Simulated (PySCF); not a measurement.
# NMR shielding calculation of CH$_{8}$ClFGeOSSi

CH$_{8}$ClFGeOSSi, SMILES C[Si](S)(Cl)[O][GeH3].F, computed with GIAO PBE0/pcSseg-1 NMR shielding, non-relativistic, gas phase (PySCF 2.14.0).

The geometry comes from this level: GFN2-xTB, proton held. Figures and captions count atoms from 1; the log counts them from 0 in places.

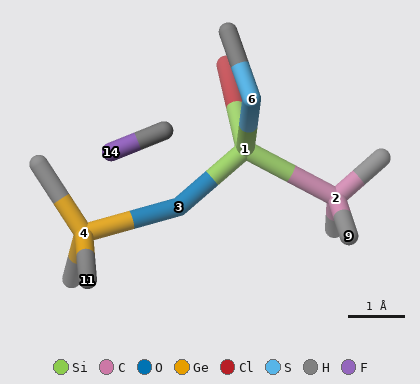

Fig. 1: The structure as given in the input (stick view, seen at a tilt; atoms are numbered from 1 in the order of the input). Sticks mark near contacts.

### The input
```
{"job": {"kind": "nmr", "xc": "PBE0", "basis": "pcSseg-1", "pop": false, "iso": false}, "charge": 0, "multiplicity": 1, "parts": [{"atoms": "0-12", "charge": 0, "multiplicity": 1}, {"atoms": "13-14", "charge": 0, "multiplicity": 1}]}
Si     0.981680     0.304620    -0.203820
C      1.134780    -0.497480    -1.903200
O     -0.453680     0.057700     0.418170
Ge    -1.656790     0.078630     1.778180
Cl     1.480540     2.257030    -0.187670
S      2.460110    -0.711740     1.124540
H      0.362780    -0.123570    -2.567110
H      2.098910    -0.281670    -2.351180
H      1.026690    -1.575190    -1.839680
H     -1.173930     1.075340     2.773180
H     -1.810900    -1.349440     2.158040
H     -2.840440     0.594030     0.997350
H      3.009190     0.389590     1.623840
F      0.472270    -0.777470     3.015900
H      1.276850    -0.826910     2.379210
```

The first line tells a small driver script what to run in PySCF; the rest is the geometry in Å.

Hardware: 1 CPU thread, shared host.

Launched with:
```bash
OMP_NUM_THREADS=1 python <driver script> task.json out
```

### The program's output
```
coarse grid: 61896 points
cycle   1  E = -3441.6222123008  dE = -5.401e-02  |g| = 1.307e+00  |ddm| = 3.576e+00
cycle   2  E = -3441.2783173155  dE =  3.439e-01  |g| = 1.880e+00  |ddm| = 2.092e+00
cycle   3  E = -3441.8201913456  dE = -5.419e-01  |g| = 3.262e-01  |ddm| = 1.549e+00
cycle   4  E = -3441.8385428344  dE = -1.835e-02  |g| = 7.910e-02  |ddm| = 2.836e-01
cycle   5  E = -3441.8393144041  dE = -7.716e-04  |g| = 2.262e-02  |ddm| = 5.750e-02
cycle   6  E = -3441.8393941639  dE = -7.976e-05  |g| = 5.360e-03  |ddm| = 1.833e-02
cycle   7  E = -3441.8393977371  dE = -3.573e-06  |g| = 1.370e-03  |ddm| = 3.940e-03
final grid: 125456 points
cycle   8  E = -3441.8393836535  dE = -1.741e-07  |g| = 1.353e-03  |ddm| = 2.930e-03
cycle   9  E = -3441.8393836420  dE =  1.151e-08  |g| = 1.439e-03  |ddm| = 2.232e-03
cycle  10  E = -3441.8393839578  dE = -3.158e-07  |g| = 1.962e-04  |ddm| = 1.044e-03
cycle  11  E = -3441.8393839642  dE = -6.378e-09  |g| = 1.574e-05  |ddm| = 1.507e-04
cycle  12  E = -3441.8393839642  dE = -3.092e-11  |g| = 6.433e-06  |ddm| = 1.693e-05
```

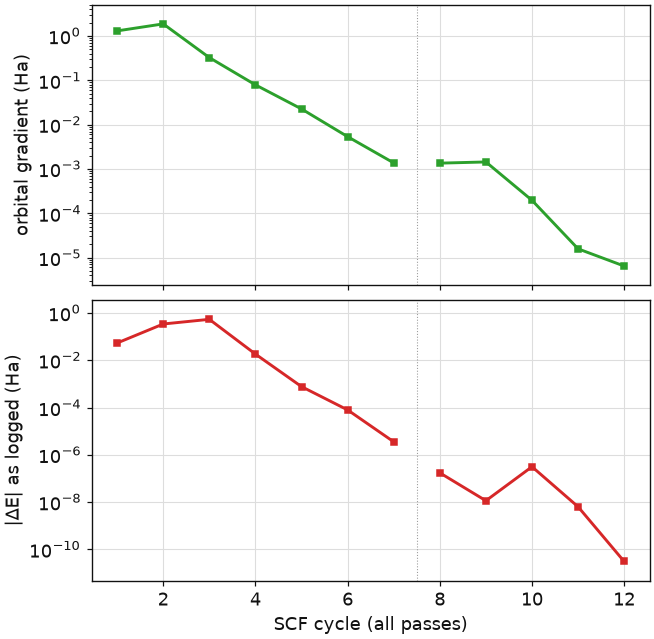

Fig. 2: Convergence of the self-consistent field: orbital gradient and size of the energy change against the SCF cycle. The dotted line marks the change from a coarse to the final integration grid. The first 7 cycles use a coarse grid, the final grid takes over at cycle 8, and the field converges after 12 cycles in all.

```
converged SCF energy = -3441.8393839642

GIAO shielding tensors (ppm)
atom      isotropic    diamagn.    paramagn.     s11        s22        s33       span
  0 Si     358.097     880.221    -522.124    307.365    351.059    415.867    108.502
  1 C      177.566     255.784     -78.218    166.459    171.681    194.558     28.098
  2 O      263.442     406.497    -143.054    201.459    283.321    305.547    104.088
  3 Ge    1403.261    2754.952   -1351.691   1286.246   1338.452   1585.085    298.839
  4 Cl     834.496    1149.964    -315.468    714.683    803.491    985.314    270.631
  5 S      640.990    1059.143    -418.153    537.291    614.384    771.295    234.004
  6 H       30.977      31.555      -0.578     26.546     28.394     37.991     11.446
  7 H       31.270      28.994       2.276     27.047     28.952     37.812     10.764
  8 H       30.979      31.710      -0.731     26.704     28.894     37.339     10.636
  9 H       26.138      28.522      -2.384     19.661     23.170     35.584     15.922
 10 H       26.268      28.639      -2.371     19.390     22.819     36.594     17.203
 11 H       26.686      28.863      -2.177     19.310     22.974     37.775     18.465
 12 H       30.048      30.758      -0.710     23.449     27.485     39.210     15.761
 13 F      288.918     474.543    -185.624    197.335    236.670    432.750    235.415
 14 H       18.098      22.662      -4.564      0.820      6.494     46.980     46.160
```

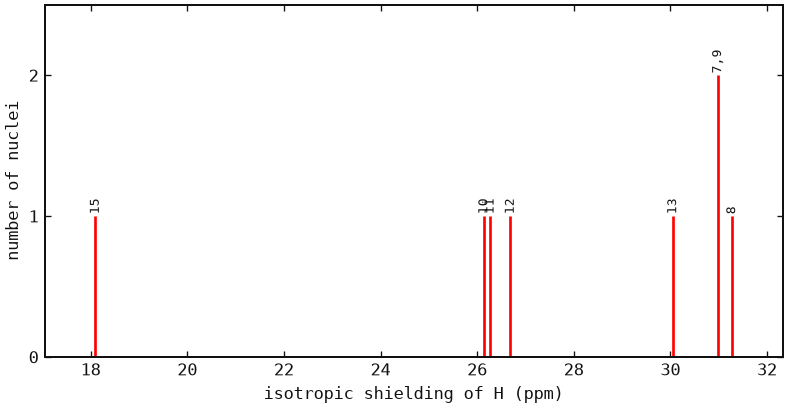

Fig. 3: Isotropic shieldings of the hydrogen nuclei in this fixed geometry, labelled by atom number; shielding grows to the right, so chemical shift grows to the left. The least shielded is H15 (18.1 ppm), the most shielded H8 (31.3 ppm).

### Key numbers

```json
{"quantity": "outcome", "value": "converged"}
{"quantity": "total energy", "value": "−3441.839384 hartree"}
{"quantity": "HOMO", "value": "−8.37 eV"}
{"quantity": "LUMO", "value": "−0.03 eV"}
{"quantity": "dipole moment", "value": "1.56 D"}
{"quantity": "isotropic shielding, Si", "value": "358.1 ppm"}
{"quantity": "isotropic shielding, C", "value": "177.6 ppm"}
{"quantity": "isotropic shielding, O", "value": "263.4 ppm"}
{"quantity": "isotropic shielding, Ge", "value": "1403.3 ppm"}
{"quantity": "isotropic shielding, Cl", "value": "834.5 ppm"}
{"quantity": "wall time", "value": "55 s"}
{"quantity": "peak memory", "value": "0.96 GiB"}
```

### Notes

Spin–orbit coupling is left out, which matters for the heavy atoms.

Hardware: one thread of Arm Neoverse N1. The machine was shared with other jobs.
